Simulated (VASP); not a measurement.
# Schottky barriers on MgO (001), metal over oxygen, part 2 of 2

Where does the Fermi level of Au, Pd, Pt, W, V and Cr fall in the gap of MgO?

VASP 6.6.1, plane waves and PAW; the level of theory is named at each step.

So far. Step 5 (Bulk band edges, PBEsol): The run ends at a pressure of -0.74 GPa.

## (6) Relax the interface, PBEsol

Superlattice of 10 atoms of MgO and 5 of Au on the MgO lattice. Atoms relax, and the height is moved while the normal stress exceeds 0.4 GPa, three times at most, by secant steps.

This step took 4 runs in a row; the last is shown.

Level: PBEsol; plane waves and PAW (Mg, O, Au).

System, named by how it was started: MgO/Au (001), metal over oxygen. The cell holds 15 atoms: 5 Mg, 5 O and 5 Au. Cell: a = 2.977 Å, b = 2.977 Å, c = 20.965 Å, α = 90.0°, β = 90.0°, γ = 90.0°. It derives from MgO and Au. Superlattice of 10 atoms of MgO and 5 of Au on the MgO lattice. The structure's axis is c.

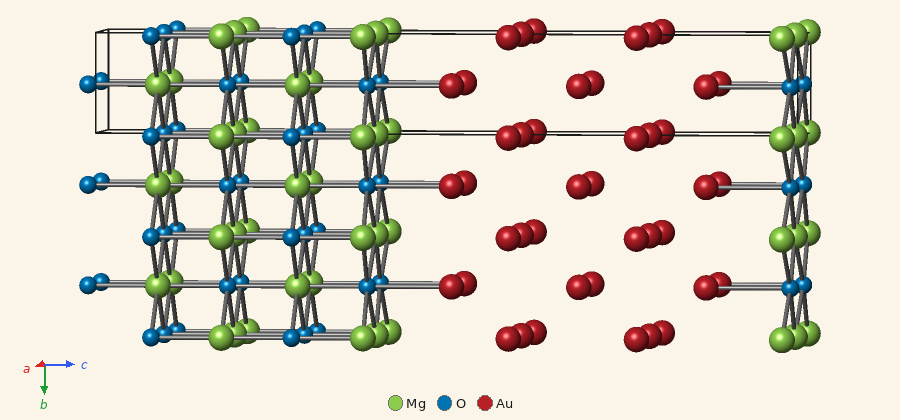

The cell at the end of this step (magnesium green, oxygen blue, gold red). 2×3×1 cells are drawn. Some periodic images of atoms are drawn too.

Input file INCAR:

```
SYSTEM = MgAuO
PREC = Normal
ENCUT = 520
EDIFF = 1E-05
NELM = 120
ISMEAR = 0
SIGMA = 0.05
LREAL = Auto
ALGO = Fast
GGA = PS
NBANDS = 62
LASPH = .TRUE.
LORBIT = 11
LWAVE = .FALSE.
LCHARG = .FALSE.
KPAR = 4
IBRION = 2
NSW = 60
ISIF = 2
EDIFFG = -0.03
POTIM = 0.4
MAXMIX = 40
ISYM = 2
```

Input file POSCAR:

```
MgAuO
1.0
    2.9766057650      0.0000000000      0.0000000000
    0.0000000000      2.9766057650      0.0000000000
    0.0000000000      0.0000000000     20.9648956391
Mg O Au
5 5 5
Direct
    0.0000000000      0.0000000000      0.9968758306
    0.5000000000      0.5000000000      0.0983738018
    0.0000000000      0.0000000000      0.1974808590
    0.5000000000      0.5000000000      0.2965879172
    0.0000000000      0.0000000000      0.3980858874
    0.5000000000      0.5000000000      0.9993087155
    0.0000000000      0.0000000000      0.0980131383
    0.5000000000      0.5000000000      0.1974808590
    0.0000000000      0.0000000000      0.2969485807
    0.5000000000      0.5000000000      0.3956530025
    0.5000000000      0.5000000000      0.5164243563
    0.0000000000      0.0000000000      0.6064578351
    0.5000000000      0.5000000000      0.6974808590
    0.0000000000      0.0000000000      0.7885038829
    0.5000000000      0.5000000000      0.8785373617
```

Input file KPOINTS:

```
Automatic mesh
0
Gamma
10 10 1
0 0 0
```

PAW data sets: Mg, O and Au (PBE family, release 64).

Run with:

```sh
> mpirun -np 4 vasp_std
```

Log:

```text
[banner, memory and clock lines left out]
running    4 mpi-ranks, on    1 nodes
[...]
[... a notice as in an earlier step ...]

 LDA part: xc-table for (Slater+PW92), standard interpolation
 POSCAR, INCAR and KPOINTS ok, starting setup
[...]
entering main loop
       N       E                     dE             d eps       ncg     rms          rms(c)
DAV:   1     0.606011515367E+03    0.60601E+03   -0.47486E+04  2644   0.144E+03
DAV:   2    -0.496046710760E+02   -0.65562E+03   -0.61940E+03  2916   0.321E+02
DAV:   3    -0.910656905063E+02   -0.41461E+02   -0.40955E+02  3032   0.802E+01
DAV:   4    -0.915564231137E+02   -0.49073E+00   -0.48810E+00  3004   0.918E+00
[...]
RMM:  12    -0.803709412728E+02    0.48981E-04   -0.10530E-03  2615   0.108E-01    0.514E-02
RMM:  13    -0.803709659653E+02   -0.24693E-04   -0.20523E-04  2522   0.476E-02    0.193E-02
RMM:  14    -0.803709669129E+02   -0.94764E-06   -0.51158E-05  1979   0.241E-02
   1 F= -.80370967E+02 E0= -.80370323E+02  d E =-.803710E+02
[... from here on, the cycles between the ionic steps are left out ...]
   2 F= -.80371839E+02 E0= -.80371206E+02  d E =-.872487E-03
   3 F= -.80373518E+02 E0= -.80372897E+02  d E =-.255158E-02
   4 F= -.80374203E+02 E0= -.80373609E+02  d E =-.684425E-03
   5 F= -.80374466E+02 E0= -.80373897E+02  d E =-.947062E-03
   6 F= -.80374756E+02 E0= -.80374201E+02  d E =-.290034E-03
 trial-energy change:   -0.000290  1 .order   -0.000288   -0.000382   -0.000194
 step:   2.4613(harm=  2.4613)  dis= 0.00485  next Energy=   -80.374853 (dE=-0.388E-03)
 reached required accuracy - stopping structural energy minimisation
```

Elapsed: 2.7 min, on 4 MPI ranks of AMD EPYC 7R43, shared host; peak memory 1.1 GiB.

From OUTCAR (step 6):

```text
  Total       -3.6457774     -3.6457774      1.6077533      0.0000000      0.0000000      0.0000000
  in kB      -31.4459983    -31.4459983     13.8673877      0.0000000      0.0000000      0.0000000
  external PRESSURE =     -16.3415363 kB  Pullay stress =       0.0000000 kB

 POSITION                                       TOTAL-FORCE (eV/Angst)
 -----------------------------------------------------------------------------------
      0.00000      0.00000     20.87949         0.000000      0.000000     -0.009203
      1.48830      1.48830      2.05343         0.000000      0.000000     -0.006528
      0.00000      2.97661      4.14017         0.000000      0.000000      0.000000
      1.48830      1.48830      6.22690         0.000000      0.000000      0.006528
      0.00000      2.97661      8.36573         0.000000      0.000000      0.009203
      1.48830      1.48830     20.93729         0.000000     -0.000000     -0.003747
      2.97661      0.00000      2.04406         0.000000      0.000000     -0.021809
      1.48830      1.48830      4.14017         0.000000     -0.000000      0.000000
      0.00000      2.97661      6.23627        -0.000000      0.000000      0.021809
      1.48830      1.48830      8.30794        -0.000000      0.000000      0.003747
      1.48830      1.48830     10.82062         0.000000     -0.000000      0.010564
      0.00000      2.97661     12.70946         0.000000      0.000000     -0.001263
      1.48830      1.48830     14.62261         0.000000      0.000000      0.000000
      2.97661      0.00000     16.53577         0.000000      0.000000      0.001263
      1.48830      1.48830     18.42461         0.000000      0.000000     -0.010564
 -----------------------------------------------------------------------------------
    total drift:                                0.000000      0.000000      0.000218

  FREE ENERGIE OF THE ION-ELECTRON SYSTEM (eV)
  ---------------------------------------------------
  free  energy   TOTEN  =       -80.3747555897 eV

  energy  without entropy=      -80.3736459304  energy(sigma->0) =      -80.37420076

[... 1 part as in an earlier step ...]

[... 3 further parts left out ...]
[key lines of the parts left out:]
E-fermi :   6.6289
```

Read from the output:

- energy(sigma→0) of the program: -80.3742 eV
- stress, compression positive: xx, yy, zz -3.14, -3.14, 1.39 GPa
- ionic steps: 6

## (7) Potential of the interface, PBEsol

The core potentials in the middle of the substrate's layer tie its bulk scale to this cell.

Level: PBEsol; plane waves and PAW (Mg, O, Au).

Input file INCAR:

```
SYSTEM = MgAuO
PREC = Accurate
ENCUT = 520
EDIFF = 1E-06
NELM = 120
ISMEAR = 0
SIGMA = 0.05
LREAL = .FALSE.
ALGO = Normal
GGA = PS
NBANDS = 81
LASPH = .TRUE.
LORBIT = 11
LWAVE = .FALSE.
LCHARG = .TRUE.
KPAR = 4
LVHAR = .TRUE.
NEDOS = 1500
```

Input file POSCAR:

```
MgAuO
1.0
    2.9766057650      0.0000000000      0.0000000000
    0.0000000000      2.9766057650      0.0000000000
    0.0000000000      0.0000000000     20.9648956391
Mg O Au
5 5 5
Direct
    0.0000000000      0.0000000000      0.9959264507
    0.5000000000      0.5000000000      0.0979460826
    0.0000000000      0.0000000000      0.1974808590
    0.5000000000      0.5000000000      0.2970156364
    0.0000000000      0.0000000000      0.3990352673
    0.5000000000      0.5000000000      0.9986832643
    0.0000000000      0.0000000000      0.0974992811
    0.5000000000      0.5000000000      0.1974808590
    0.0000000000      0.0000000000      0.2974624379
    0.5000000000      0.5000000000      0.3962784537
    0.5000000000      0.5000000000      0.5161304352
    0.0000000000      0.0000000000      0.6062257350
    0.5000000000      0.5000000000      0.6974808590
    0.0000000000      0.0000000000      0.7887359830
    0.5000000000      0.5000000000      0.8788312828
```

KPOINTS is that of step 6.

Run with:

```sh
> mpirun -np 4 vasp_std
```

Log:

```text
[... set-up lines as in an earlier step ...]
 entering main loop
       N       E                     dE             d eps       ncg     rms          rms(c)
DAV:   1     0.572033213050E+03    0.57203E+03   -0.45572E+04  3466   0.110E+03
DAV:   2    -0.579459123401E+02   -0.62998E+03   -0.58771E+03  3835   0.270E+02
DAV:   3    -0.913238763179E+02   -0.33378E+02   -0.32944E+02  4014   0.615E+01
DAV:   4    -0.915615656163E+02   -0.23769E+00   -0.23747E+00  3828   0.551E+00
[...]
DAV:  15    -0.803760803132E+02    0.15829E-05   -0.22761E-05  3866   0.176E-02    0.889E-03
DAV:  16    -0.803760791617E+02    0.11515E-05   -0.49560E-06  3770   0.904E-03    0.189E-03
DAV:  17    -0.803760791195E+02    0.42136E-07   -0.49825E-07  2323   0.317E-03
   1 F= -.80376079E+02 E0= -.80375525E+02  d E =-.110846E-02
```

Wall time 3 min (4 MPI ranks); peak memory 1.6 GiB; 12 min of CPU time.

OUTCAR, selected parts (step 7):

```text
  Total       -3.4831245     -3.4831245      1.5942933      0.0000000      0.0000000     -0.0000000
  in kB      -30.0430651    -30.0430651     13.7512902      0.0000000      0.0000000     -0.0000000
  external PRESSURE =     -15.4449467 kB  Pullay stress =       0.0000000 kB

 POSITION                                       TOTAL-FORCE (eV/Angst)
 -----------------------------------------------------------------------------------
      0.00000      0.00000     20.87949        -0.000000      0.000000     -0.010325
      1.48830      1.48830      2.05343         0.000000      0.000000     -0.007993
      0.00000      0.00000      4.14017         0.000000      0.000000     -0.000000
      1.48830      1.48830      6.22690         0.000000     -0.000000      0.007993
      0.00000      0.00000      8.36573         0.000000      0.000000      0.010325
      1.48830      1.48830     20.93729         0.000000     -0.000000     -0.010274
      0.00000      0.00000      2.04406         0.000000      0.000000     -0.021012
      1.48830      1.48830      4.14017         0.000000     -0.000000     -0.000000
      0.00000      0.00000      6.23627         0.000000      0.000000      0.021012
      1.48830      1.48830      8.30794         0.000000     -0.000000      0.010274
      1.48830      1.48830     10.82062        -0.000000     -0.000000     -0.008886
      0.00000      0.00000     12.70946         0.000000      0.000000      0.049536
      1.48830      1.48830     14.62261        -0.000000     -0.000000     -0.000000
      0.00000      0.00000     16.53577         0.000000      0.000000     -0.049536
      1.48830      1.48830     18.42461         0.000000      0.000000      0.008886
 -----------------------------------------------------------------------------------
    total drift:                                0.000000     -0.000000      0.000076

  FREE ENERGIE OF THE ION-ELECTRON SYSTEM (eV)
  ---------------------------------------------------
  free  energy   TOTEN  =       -80.3760791195 eV

  energy  without entropy=      -80.3749706589  energy(sigma->0) =      -80.37552489

[... 1 part as in an earlier step ...]

[... 2 further parts left out ...]
[key lines of the parts left out:]
E-fermi :   6.6301
```

Numbers from this step:

```
energy(sigma→0) of the program : -80.3755 eV
stress, compression positive   : xx, yy, zz -3.00, -3.00, 1.38 GPa
```

By hand, at PBEsol: in bulk MgO the valence top lies 55.181 eV above the mean core potential (averaged over elements). Over the two or four atoms of each element nearest the middle of the MgO layer of the interface cell that potential is -50.505 eV, which puts the valence top at 4.676 eV; the Fermi level of the cell is 6.630 eV, so the hole barrier is 1.95 eV.

## (8) The whole series

Hybrid runs start from orbitals of a short PBEsol run, not shown.

The other members went through these steps as far as the tables show, with one cutoff; 56 runs are not shown, of which 1 ended short or failed. The session took 8.6 core hours (wall time by ranks) on a shared machine.

Line-up of core potentials from the interface at PBEsol; other levels change the bulk edges alone, each counted from the mean potential of its bulk cell. Gaps of the substrate: PBEsol 4.65 eV, HSE06 6.48 eV.

```csv
partner,atoms,"mean in-plane stress of the strained partner, tension positive (GPa)",gap of the whole cell (eV),largest spread of the line-up between elements of one side (eV)
Au,15,1.1,0.00,0.03
Pd,15,3.8,0.00,0.01
Pt,15,7.2,0.00,0.02
W,17,-33.9,0.00,0.01
V,17,1.3,0.00,0.00
Cr,17,27.5,0.00,0.01
```

At PBEsol:

```csv
partner,"Fermi level above the valence-band top, PBEsol (eV)","conduction-band bottom above the Fermi level, PBEsol (eV)"
Au,1.95,2.70
Pd,2.08,2.57
Pt,2.22,2.43
W,3.48,1.17
V,3.74,0.91
Cr,3.34,1.31
```

At HSE06:

```csv
partner,"Fermi level above the valence-band top, HSE06 (eV)","conduction-band bottom above the Fermi level, HSE06 (eV)"
Au,3.10,3.39
Pd,3.22,3.26
Pt,3.36,3.12
W,4.62,1.86
V,4.88,1.60
Cr,4.49,2.00
```

## (9) Results

```yaml
au_hse06: hole barrier 3.10 eV, electron barrier 3.39 eV
pd_hse06: hole barrier 3.22 eV, electron barrier 3.26 eV
pt_hse06: hole barrier 3.36 eV, electron barrier 3.12 eV
w_hse06: hole barrier 4.62 eV, electron barrier 1.86 eV
v_hse06: hole barrier 4.88 eV, electron barrier 1.60 eV
cr_hse06: hole barrier 4.49 eV, electron barrier 2.00 eV
```

Going from PBEsol to HSE06 moves the hole barriers of Au, Pd, Pt, W, V and Cr by 1.14 eV. The height of the interface cell missed its target: the normal stress left, compression positive, is 1.4 GPa for Au. Pd, Pt, W and Cr are under more than 3 GPa of in-plane stress along one axis or both, more than a thick film would hold. The hole barrier is lowest for Au and highest for V, 1.79 eV apart. Only the edges of MgO move to HSE06; the metal's Fermi level stays that of the PBEsol run, so these barriers are estimates, not HSE06 results for the interface. All runs are without spin polarisation, which may matter for Pd, V and Cr. The two barriers add up to the substrate's gap at that level, 6.48 eV. Bulk gaps are read on the mesh alone, which can miss an indirect edge. Levels beyond the first ran on coarser meshes, which moves edges by some hundredths of an eV. The bounds that sort cases in this text are picked. The interfaces are ideal and a few layers thick: no intermixing, defects or band bending.

[Lines on the potential files, build, host, timing and source positions are cut from VASP's logs without a mark.]

[Logs are printed without paths, hosts, clocks, repeated set-up lines and the standing remarks that a program may print on its own settings, such as how far it seeks lower states.]

[Hosts, paths, dates, database ids (printed as entryN), source tags and the programs' standing remarks are cut or masked in the printed files.]

[In band tables of VASP the shares of atoms and orbitals are scaled to a sum of 1 inside the atoms' spheres.]
